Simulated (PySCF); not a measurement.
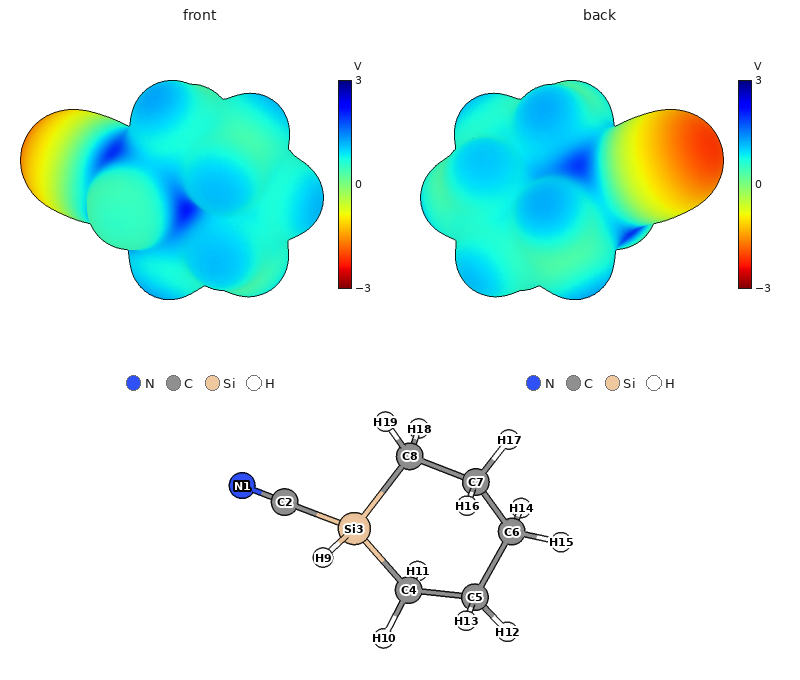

Figure. C$_{6}$H$_{11}$NSi (SMILES N#C[SiH]1CCCCC1). The electrostatic potential painted on the density surface at 0.004 e/bohr³, seen from the front and from behind; red is negative and blue positive. The bare structure is drawn below in the same view.

Geometry: PBE0-D3(BJ)/def2-SVP.

All numbers below come from PBE0/pcSseg-1, SCF density, gas phase, non-relativistic in PySCF.

Input

```
{"job": {"xc": "PBE0", "basis": "pcSseg-1", "kind": "nmr", "pop": true}, "charge": 0, "multiplicity": 1}
N      3.862713    -1.088119    -1.304187
C      2.918368    -0.835108    -0.679666
Si     1.382316    -0.410624     0.290107
C      0.803996     1.321059    -0.141781
C     -0.635942     1.522907     0.350697
C     -1.623599     0.476249    -0.168024
C     -1.359343    -0.949210     0.320601
C     -0.035685    -1.546869    -0.178082
H      1.750109    -0.538412     1.731190
H      1.481085     2.084992     0.271184
H      0.846284     1.424511    -1.240266
H     -0.984523     2.526780     0.056579
H     -0.654560     1.513386     1.456072
H     -1.618058     0.488045    -1.273791
H     -2.642056     0.770514     0.132931
H     -1.375583    -0.955114     1.426018
H     -2.193426    -1.599122     0.008161
H     -0.049968    -1.632186    -1.278756
H      0.118070    -2.564426     0.213551
```

Run with:

```sh
OMP_NUM_THREADS=1 python ens_run.py task.json out
```

### Describe the electrostatic potential map.

The most negative region (about −2.1 V) lies over N1, the most positive (about +1.9 V) over Si3. N1 is a likely acceptor of a hydrogen bond.

### What dipole moment does the calculation give?

Its dipole moment is 4.46 D.

Time and hardware: the PBE0/pcSseg-1 NMR shielding run behind this (19 atoms in its input) needed 33 s (wall time) on one thread of Arm Neoverse V2, with a peak memory of 1.1 GiB. The host was shared with other jobs, which can slow a run.
